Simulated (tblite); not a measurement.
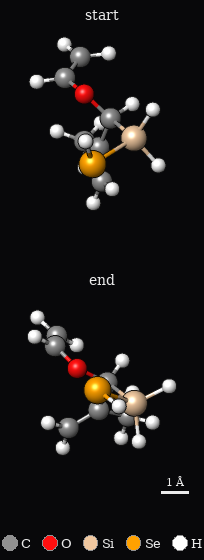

The structure of C6H12OSeSi before (top) and after (bottom) a relaxation, at one scale.

The picture is a ball-and-stick view, seen from a free direction.

The calculation used GFN2-xTB geometry optimisation, gas phase in tblite 0.8.0. 

**Summarise the run.**

After 293 geometry steps the energy has fallen by 1.284 eV. The largest move after the best rigid fit is that of an H atom, 2.91 Å. Largest moves by element: H 2.91 Å, C 1.69 Å, Se 1.49 Å, O 0.49 Å, Si 0.16 Å. Near-neighbour distances that change, for instance: O–Se 3.626 → 2.707 Å, C–Si 2.846 → 3.621 Å, H–Se 1.535 → 1.444 Å, C–Si 1.867 → 1.925 Å. Bond angles that change, for instance: Si–Se–H 111.0° → 96.2°, O–C–H 120.9° → 109.3°, O–C–Si 114.2° → 102.8°. Among other motions, groups turn about C–C by about 95°, Se–Si by about 75°, C–O by about 65°. The run took 3.1 s on 1 thread of Arm Neoverse V1 (shared host).
